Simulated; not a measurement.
# CH₃: single-point calculation

System: CH₃, multiplicity 2.
Method: B3LYP/def2-SVP, UKS.

The geometry was optimised with wB97X-V/def2-SVP.

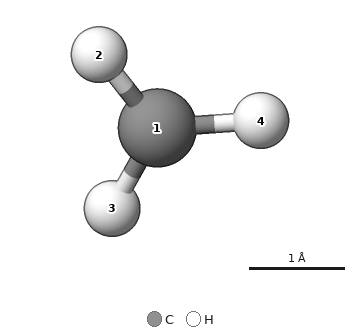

Fig. 1: The structure as given in the input (ball-and-stick view, seen at a tilt; atoms are numbered from 1 in the order of the input).

## Input file
```yaml
crystal:
  periodic: [false, false, false]
  atoms:
    - {symbol: C, position_ang: [1.598118, -0.011075, 1.610052]}
    - {symbol: H, position_ang: [2.183310, 0.734860, 1.067622]}
    - {symbol: H, position_ang: [1.789585, -1.074957, 1.453227]}
    - {symbol: H, position_ang: [0.822607, 0.306861, 2.310470]}
basis:
  gaussian:
    orbitals: def2-SVP
hamiltonian:
  xc: {name: B3LYP}
magnetization:
  spin_polarized: true
  initial_magnetization: 1
```

Run on 8 threads of AMD EPYC (Zen 5), 32 GiB of memory available, shared host.

Launch command:
```bash
dft run input.yaml --threads 8 --pin off --max-ram 17400MiB --events-out events.jsonl --progress --plain --runs-dir runs
```

## Log
```
Functional definition: B3LYP
  name "B3LYP"
  parameter a0 = 0.2
  parameter ax = 0.72
  parameter ac = 0.81
  exchange = (1 - a0 - ax)*slater_x + ax*b88_x + a0*exact_x
  correlation = (1 - ac)*vwn_rpa_c + ac*lyp_c
332 factors; their error is unknown
mean field evaluation 1: about -1081.0435 eV, gradient 2.0e1 eV
mean field evaluation 2: about -1081.0602 eV, gradient 2.0e1 eV
mean field evaluation 4: about -1083.2727 eV, gradient 8.8e-2 eV
mean field evaluation 8: about -1083.2690 eV, gradient 3.1e-4 eV
mean field -1083.26895112 eV, -39.8093996875 hartree, gradient 6.9e-5 eV, S^2 0.753652; 0 other end points of the search recorded, 0 dependent functions left out
reference -1083.26910170 eV, -39.8094052215 hartree; 5, 4 occupied and 24, 25 virtual orbitals, 332 factors
Total energy: -1083.26910170 eV, -39.8094052215 hartree
```

## Results in brief

| quantity | value |
| --- | --- |
| outcome | converged |
| total energy | −39.809405 hartree |
| basis functions | 29 |
| ⟨S²⟩ | 0.754 |
| SCF solution under orbital rotations | stable |
| peak memory | 0.094 GiB |

The run behind this (4 atoms in its input) took 0.08 s on 8 threads of AMD EPYC 9R45 (Zen 5). The machine was shared, so the time is rough. The program was a development build.
